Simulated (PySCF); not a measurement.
# SNF$_{2}$: frequency calculation

SNF$_{2}$, multiplicity 2, computed with UKS-based PBE0, S def2-TZVP, N def2-TZVP, F def2-TZVP; non-relativistic Hamiltonian; density fitting (PySCF 2.14.0).

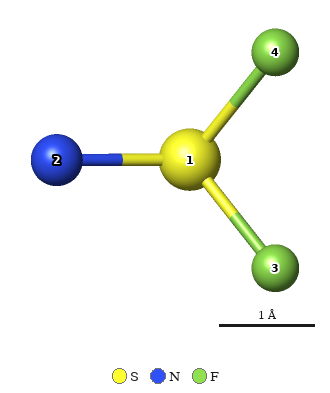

Figure 1. The input geometry (ball-and-stick view, seen on its broad side; atoms are numbered from 1 in the order of the input). Bond lengths as drawn: F–S 1.60 Å and N–S 1.48 Å.

The input:
```python
from pyscf import gto, scf, dft
mol = gto.M(atom='''
S      0.097915    -0.413075    -0.000000
N      1.564424    -0.201007     0.000002
F     -0.658966     0.421535    -1.136088
F     -0.658970     0.421532     1.136087''',
    basis={'S': 'def2-TZVP', 'N': 'def2-TZVP', 'F': 'def2-TZVP'},
    charge=0, spin=1)
mf = dft.UKS(mol, xc='PBE0')
mf.grids.atom_grid = (75, 302)
aux = {'S': 'def2-universal-JKFIT', 'N': 'def2-universal-JKFIT', 'F': 'def2-universal-JKFIT'}
mf = mf.density_fit(auxbasis=aux)
mf.conv_tol = 1e-09
mf.diis_space = 10
mf.max_cycle = 60
mf.verbose = 4
mf.kernel()
```

The script is an equivalent of the set-up of the self-consistent field. The run itself was carried out by a driver, which started from the orbitals of the step before it where there was one and computed the further properties.

Run on 4 threads of Intel Xeon @ 2.50GHz (Skylake/Cascade Lake), 32 GiB of memory available, shared host.

Command:
```bash
OMP_NUM_THREADS=4 python axn.py task.json out
```

Log:
```
init E= -652.256869589712
  alpha nocc = 21  HOMO = -0.34612959092328  LUMO = -0.023344887716469
  beta  nocc = 20  HOMO = -0.34509300844767  LUMO = -0.183974087809347
  HOMO = -0.345093008448  LUMO = -0.183974087809  gap/eV = 4.38427
cycle= 1 E= -652.256869589713  delta_E= -4.55e-13  |g|= 3.43e-06  |ddm|= 4.04e-06
  alpha nocc = 21  HOMO = -0.346129168898814  LUMO = -0.0233443855159194
  beta  nocc = 20  HOMO = -0.345092559878738  LUMO = -0.183973633211231
  HOMO = -0.345092559879  LUMO = -0.183973633211  gap/eV = 4.38427
Extra cycle  E= -652.256869589708  delta_E= 4.77e-12  |g|= 5.57e-06  |ddm|= 4.68e-06
converged SCF energy = -652.256869589708  <S^2> = 0.76098706  2S+1 = 2.010957
```

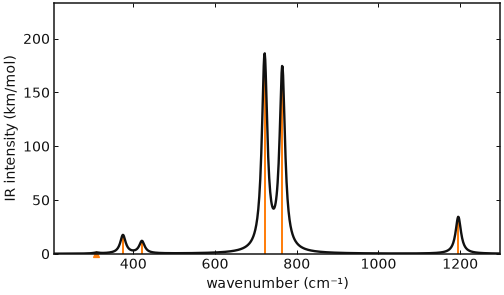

Figure 2. Harmonic infrared spectrum, unscaled: sticks (degenerate modes added up, dark ones marked on the axis) with a Lorentzian envelope of 16 cm⁻¹ full width, scaled to the tallest stick. 6 modes from 310 to 1195 cm⁻¹, none imaginary. The strongest line is at 721 cm⁻¹ (186 km/mol). All modes, in cm⁻¹ (km/mol): 310 (0.9), 375 (17.6), 421 (11.7), 721 (186), 765 (174), 1195 (35).

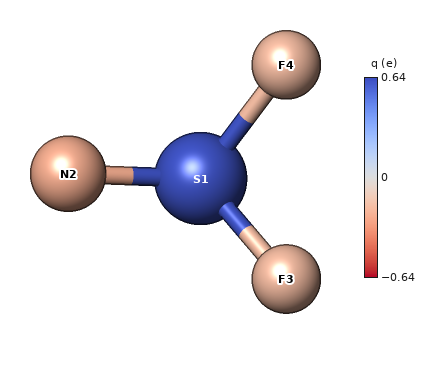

Figure 3. Mulliken charges, as the colour of each atom (ball-and-stick view, seen on its broad side; atoms are numbered from 1 in the order of the input; Mulliken charges depend strongly on the basis). By element: S +0.61, N −0.24 and F −0.19 e.

Key numbers:

```json
{"quantity": "outcome", "value": "converged"}
{"quantity": "total energy", "value": "−652.256870 hartree"}
{"quantity": "⟨S²⟩", "value": "0.761"}
{"quantity": "zero-point energy", "value": "0.008627 hartree"}
{"quantity": "dipole moment", "value": "1.46 D"}
{"quantity": "wavenumbers, lowest and highest", "value": "310 and 1195 cm⁻¹"}
{"quantity": "wall time", "value": "79 s (CPU time 4.5 min)"}
{"quantity": "peak memory", "value": "1.4 GiB"}
```
